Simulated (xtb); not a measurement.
Si2H5S: geometry relaxation (part 1 of 3)

The run: geometry relaxation of Si2H5S, multiplicity 2. Method and program: GFN2-xTB (xtb 6.7.1).

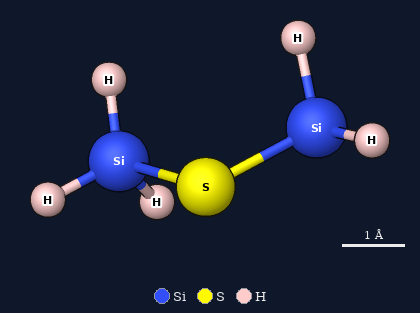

Figure 1. The input geometry (ball-and-stick view, seen at a tilt). Bond lengths as drawn: H–Si 1.35 to 1.50 Å and S–Si 2.14 to 2.22 Å.

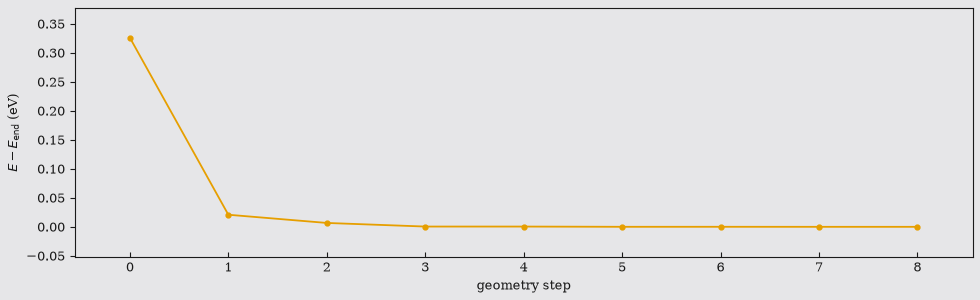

Figure 2. Progress of the relaxation, step by step (steps are counted from 0).

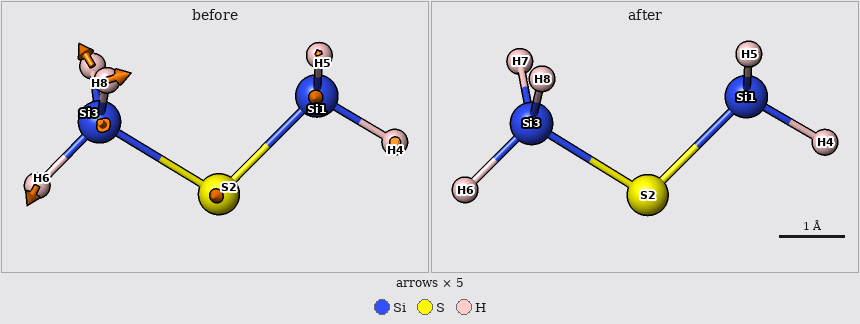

Figure 3. Before (left) and after (right) the relaxation, at one scale (ball-and-stick view, seen at a tilt). The orange arrows give the displacements, magnified 5 times. Over 8 geometry steps the energy falls by 0.326 eV. H7 moves most after the best rigid fit: 0.094 Å. By element the largest moves are H 0.094 Å, Si 0.069 Å, S 0.061 Å. Distances before and after: Si3–H8 1.352 → 1.458 Å, Si3–H6 1.378 → 1.452 Å, S2–Si3 2.216 → 2.144 Å, Si3–H7 1.400 → 1.457 Å. Among the angles that change: S2–Si3–H7 101.1° → 107.9°, H4–Si1–H5 111.0° → 114.9°, S2–Si3–H8 111.7° → 108.2°. (Atoms are counted from 1 in the order of the input.)

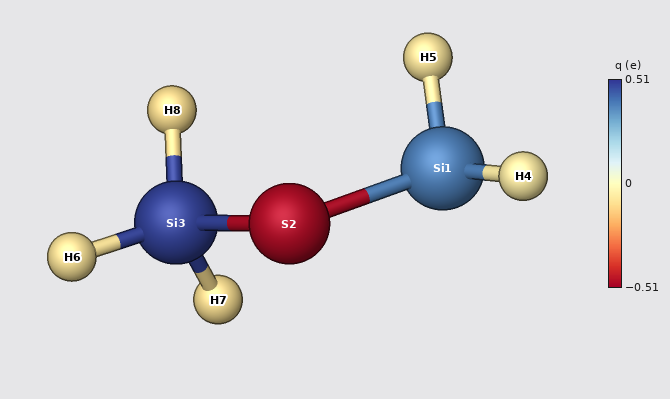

Figure 4. Mulliken charges, as the colour of each atom (ball-and-stick view, seen at a tilt; atoms are numbered from 1 in the order of the input). By element: Si +0.38 to +0.48, S −0.48 and H −0.09 to −0.06 e.

The input that produced these results follows, with the program's output.

## The input (input.xyz)
```
8
H5SSi2
Si    -1.345650     1.069310    -0.838310
S     -0.397560    -0.851860    -0.875780
Si     0.879380    -0.829650     0.934720
H     -2.127130     1.092720    -2.029870
H     -0.271930     2.114990    -0.878960
H      1.483490    -2.067260     0.897700
H     -0.085330    -0.721030     1.944000
H      1.762840     0.193240     0.909920
```

## File .CHRG
```
0
```

## File .UHF
```
1
```

## File detailed.inp
```
$opt
   engine=rf
$end
```

Run as:
```bash
xtb input.xyz -o tight --input detailed.inp --gfn2 > xtb.out
```

## Output
```
* xtb version 6.7.1
   ID    Z sym.   atoms
    1   14 Si     1, 3
    2   16 S      2
    3    1 H      4-8

           -------------------------------------------------
          |                Calculation Setup                |
           -------------------------------------------------

          program call               : xtb input.xyz -o tight --input detailed.inp --gfn2
          coordinate file            : input.xyz
          omp threads                :                     1

           -------------------------------------------------
          |                 G F N 2 - x T B                 |
           -------------------------------------------------

      * Hamiltonian:
        H0-scaling (s, p, d)           1.850000    2.230000    2.230000
        zeta-weighting                 0.500000
      * Dispersion:
        s8                             2.700000
        a1                             0.520000
        a2                             5.000000
        s9                             5.000000
      * Repulsion:
        kExp                           1.500000    1.000000
        rExp                           1.000000
      * Coulomb:
        alpha                          2.000000
        third order                    shell-resolved
        anisotropic                    true
        a3                             3.000000
        a5                             4.000000
        cn-shift                       1.200000
        cn-exp                         4.000000
        max-rad                        5.000000

          ...................................................
          :                      SETUP                      :
          :.................................................:
          :  # basis functions                  35          :
          :  # atomic orbitals                  32          :
          :  # shells                           14          :
          :  # electrons                        19          :
          :  max. iterations                   250          :
          :  Hamiltonian                  GFN2-xTB          :
          :  restarted?                      false          :
          :  GBSA solvation                  false          :
          :  PC potential                    false          :
          :  electronic temp.          300.0000000     K    :
          :  accuracy                    1.0000000          :
          :  -> integral cutoff          0.2500000E+02      :
          :  -> integral neglect         0.1000000E-07      :
          :  -> SCF convergence          0.1000000E-05 Eh   :
          :  -> wf. convergence          0.1000000E-03 e    :
          :  Broyden damping             0.4000000          :
          :  net charge                          0          :
          :  unpaired electrons                  1          :
          ...................................................

 iter      E             dE          RMSdq      gap      omega  full diag
   1     -9.1981973 -0.919820E+01  0.961E+00    2.78       0.0  T
   2     -9.3219820 -0.123785E+00  0.278E+00    1.96       1.0  T
   3     -9.3247440 -0.276202E-02  0.247E+00    2.23       1.0  T
   4     -9.3257993 -0.105526E-02  0.762E-01    2.19       1.0  T
   5     -9.3258837 -0.844434E-04  0.570E-01    2.28       1.0  T
   6     -9.3261174 -0.233669E-03  0.217E-01    2.23       1.0  T
   7     -9.3261703 -0.529199E-04  0.814E-02    2.25       1.0  T
   8     -9.3261765 -0.621303E-05  0.425E-02    2.25       1.0  T
   9     -9.3261777 -0.117141E-05  0.208E-02    2.25       1.7  T
  10     -9.3261777  0.576838E-07  0.155E-02    2.25       2.3  T
  11     -9.3261779 -0.209577E-06  0.352E-03    2.25      10.0  T
  12     -9.3261779 -0.759660E-08  0.823E-04    2.25      43.0  T
  13     -9.3261779 -0.113881E-08  0.230E-04    2.25     153.4  T

   *** convergence criteria satisfied after 13 iterations ***

         #    Occupation            Energy/Eh            Energy/eV
      -------------------------------------------------------------
         1        2.0000           -0.7518529             -20.4590
       ...           ...                  ...                  ...
         4        2.0000           -0.4590718             -12.4920
         5        2.0000           -0.4554429             -12.3932
         6        2.0000           -0.4381763             -11.9234
         7        2.0000           -0.4134011             -11.2492
         8        2.0000           -0.4008931             -10.9089
         9        2.0000           -0.3717257             -10.1152
        10        1.0000           -0.3006631              -8.1815 (HOMO)
        11                         -0.2178599              -5.9283 (LUMO)
        12                         -0.1956377              -5.3236
        13                         -0.1888947              -5.1401
        14                         -0.1828351              -4.9752
        15                         -0.1729164              -4.7053
       ...                                ...                  ...
        32                          0.9928431              27.0166
      -------------------------------------------------------------
                  HL-Gap            0.0828032 Eh            2.2532 eV
             Fermi-level           -0.2977279 Eh           -8.1016 eV

 SCC (total)                   0 d,  0 h,  0 min,  0.006 sec
 SCC setup                      ...        0 min,  0.000 sec (  1.360%)
 Dispersion                     ...        0 min,  0.000 sec (  0.524%)
 classical contributions        ...        0 min,  0.000 sec (  0.191%)
 integral evaluation            ...        0 min,  0.001 sec ( 16.852%)
 iterations                     ...        0 min,  0.003 sec ( 51.188%)
 molecular gradient             ...        0 min,  0.002 sec ( 27.141%)
 printout                       ...        0 min,  0.000 sec (  2.604%)

         :::::::::::::::::::::::::::::::::::::::::::::::::::::
         ::                     SUMMARY                     ::
         :::::::::::::::::::::::::::::::::::::::::::::::::::::
         :: total energy              -9.235986061784 Eh    ::
         :: gradient norm              0.102014693346 Eh/a0 ::
         :: HOMO-LUMO gap              2.253188657076 eV    ::
         ::.................................................::
         :: SCC energy                -9.326176424142 Eh    ::
         :: -> isotropic ES            0.030695255732 Eh    ::
         :: -> anisotropic ES         -0.000680659437 Eh    ::
         :: -> anisotropic XC          0.001831595554 Eh    ::
         :: -> dispersion             -0.005943608947 Eh    ::
         :: repulsion energy           0.090190362358 Eh    ::
         :: add. restraining           0.000000000000 Eh    ::
         :: total charge              -0.000000000000 e     ::
         :::::::::::::::::::::::::::::::::::::::::::::::::::::

      -----------------------------------------------------------
     |                   =====================                   |
     |                        A N C O P T                        |
     |                   =====================                   |
     |               Approximate Normal Coordinate               |
     |                Rational Function Optimizer                |
      -----------------------------------------------------------
      -----------------------------------------------------------
     |                   =====================                   |
     |                        A N C O P T                        |
     |                   =====================                   |
     |               Approximate Normal Coordinate               |
     |                Rational Function Optimizer                |
      -----------------------------------------------------------

          ...................................................
          :                      SETUP                      :
          :.................................................:
          :   optimization level             tight          :
          :   max. optcycles                   200          :
          :   ANC micro-cycles                  20          :
          :   degrees of freedom                18          :
          :.................................................:
          :   RF solver                   davidson          :
          :   write xtbopt.log                true          :
          :   linear?                        false          :
          :   energy convergence         0.1000000E-05 Eh   :
          :   grad. convergence          0.8000000E-03 Eh/α :
          :   maxmium RF displ.          1.0000000          :
          :   Hlow (freq-cutoff)         0.1000000E-01      :
          :   Hmax (freq-cutoff)         5.0000000          :
          :   S6 in model hess.         20.0000000          :
          ...................................................

generating ANC from exact Hessian ...
Using Lindh-Hessian (1995)
 Shifting diagonal of input Hessian by    1.0531663573007562E-002
 Lowest  eigenvalues of input Hessian
    0.010000    0.010137    0.010237    0.000000    0.000000    0.000000
    0.000000    0.000000    0.000000    0.014912    0.015206    0.016796
    0.019307    0.033402    0.038680    0.063310    0.071091    0.151915
 Highest eigenvalues
    0.208813    0.416794    0.453852    0.626035    0.832114    0.921160

........................................................................
.............................. CYCLE    1 ..............................
........................................................................

 iter      E             dE          RMSdq      gap      omega  full diag
   1     -9.3261779 -0.932618E+01  0.736E-05    2.25       0.0  T
   2     -9.3261779 -0.675016E-12  0.470E-05    2.25     752.9  T
   3     -9.3261779  0.129674E-12  0.251E-05    2.25    1407.4  T
     SCC iter.                  ...        0 min,  0.001 sec
     gradient                   ...        0 min,  0.002 sec
 * total energy  :    -9.2359861 Eh     change       -0.9185008E-10 Eh
   gradient norm :     0.1020150 Eh/α   predicted     0.0000000E+00 (-100.00%)
   displ. norm   :     0.2634145 α      lambda       -0.2041700E-01
   maximum displ.:     0.1785529 α      in ANC's #15, #6, #5, ...

........................................................................
.............................. CYCLE    2 ..............................
........................................................................

 iter      E             dE          RMSdq      gap      omega  full diag
   1     -9.3184131 -0.931841E+01  0.694E-01    2.52       0.0  T
   2     -9.3186626 -0.249498E-03  0.504E-01    2.67       1.0  T
   3     -9.3187162 -0.535579E-04  0.306E-01    2.64       1.0  T
   4     -9.3187184 -0.220000E-05  0.168E-01    2.70       1.0  T
   5     -9.3187333 -0.149395E-04  0.368E-02    2.68       1.0  T
   6     -9.3187335 -0.200248E-06  0.276E-02    2.68       1.3  T
   7     -9.3187337 -0.242092E-06  0.184E-02    2.68       1.9  T
   8     -9.3187339 -0.149126E-06  0.808E-03    2.68       4.4  T
   9     -9.3187339 -0.147954E-07  0.425E-03    2.68       8.3  T
  10     -9.3187339 -0.132611E-07  0.680E-04    2.68      52.0  T
  11     -9.3187339 -0.129562E-09  0.150E-04    2.68     235.8  T
     SCC iter.                  ...        0 min,  0.002 sec
     gradient                   ...        0 min,  0.002 sec
 * total energy  :    -9.2472005 Eh     change       -0.1121442E-01 Eh
   gradient norm :     0.0187303 Eh/α   predicted    -0.1091683E-01 (  -2.65%)
   displ. norm   :     0.1701164 α      lambda       -0.1829047E-02
   maximum displ.:     0.0784818 α      in ANC's #6, #5, #7, ...

........................................................................
.............................. CYCLE    3 ..............................
........................................................................

 iter      E             dE          RMSdq      gap      omega  full diag
   1     -9.3121699 -0.931217E+01  0.498E-01    2.63       0.0  T
   2     -9.3121912 -0.212159E-04  0.327E-01    2.66       1.0  T
   3     -9.3121882  0.291348E-05  0.918E-02    2.63       1.0  T
   4     -9.3121979 -0.970137E-05  0.628E-02    2.66       1.0  T
   5     -9.3121995 -0.153254E-05  0.346E-02    2.65       1.0  T
   6     -9.3121998 -0.340043E-06  0.220E-02    2.65       1.6  T
   7     -9.3122000 -0.180440E-06  0.141E-02    2.65       2.5  T
   8     -9.3122001 -0.898914E-07  0.474E-03    2.65       7.5  T
   9     -9.3122001 -0.115153E-07  0.109E-03    2.65      32.3  T
  10     -9.3122001 -0.384265E-09  0.436E-04    2.65      81.0  T
  11     -9.3122001 -0.845048E-10  0.681E-05    2.65     519.1  T
     SCC iter.                  ...        0 min,  0.002 sec
     gradient                   ...        0 min,  0.002 sec
 * total energy  :    -9.2477203 Eh     change       -0.5198635E-03 Eh
   gradient norm :     0.0097606 Eh/α   predicted    -0.9409879E-03 (  81.01%)
   displ. norm   :     0.0875506 α      lambda       -0.4875221E-03
   maximum displ.:     0.0434836 α      in ANC's #7, #9, #4, ...

........................................................................
.............................. CYCLE    4 ..............................
........................................................................

 iter      E             dE          RMSdq      gap      omega  full diag
   1     -9.3135056 -0.931351E+01  0.244E-01    2.63       0.0  T
   2     -9.3135101 -0.455672E-05  0.159E-01    2.62       1.0  T
   3     -9.3135103 -0.138613E-06  0.461E-02    2.64       1.0  T
   4     -9.3135119 -0.164503E-05  0.206E-02    2.63       1.7  T
   5     -9.3135121 -0.194866E-06  0.112E-02    2.63       3.1  T
   6     -9.3135121 -0.237229E-07  0.866E-03    2.63       4.1  T
   7     -9.3135122 -0.259565E-07  0.540E-03    2.63       6.5  T
   8     -9.3135122 -0.121863E-07  0.271E-03    2.63      13.1  T
   9     -9.3135122 -0.328323E-08  0.738E-04    2.63      47.9  T
  10     -9.3135122 -0.178852E-09  0.252E-04    2.63     140.1  T
     SCC iter.                  ...        0 min,  0.002 sec
     gradient                   ...        0 min,  0.002 sec
 * total energy  :    -9.2479490 Eh     change       -0.2287089E-03 Eh
   gradient norm :     0.0019123 Eh/α   predicted    -0.2456285E-03 (   7.40%)
   displ. norm   :     0.0589592 α      lambda       -0.3697799E-04
   maximum displ.:     0.0484571 α      in ANC's #4, #8, #6, ...

........................................................................
.............................. CYCLE    5 ..............................
........................................................................
```

Time and hardware: the xtb run behind this (8 atoms in its input) took 0.09 s of wall time on one thread of Intel Xeon at 2.7 GHz. The host was shared with other jobs.
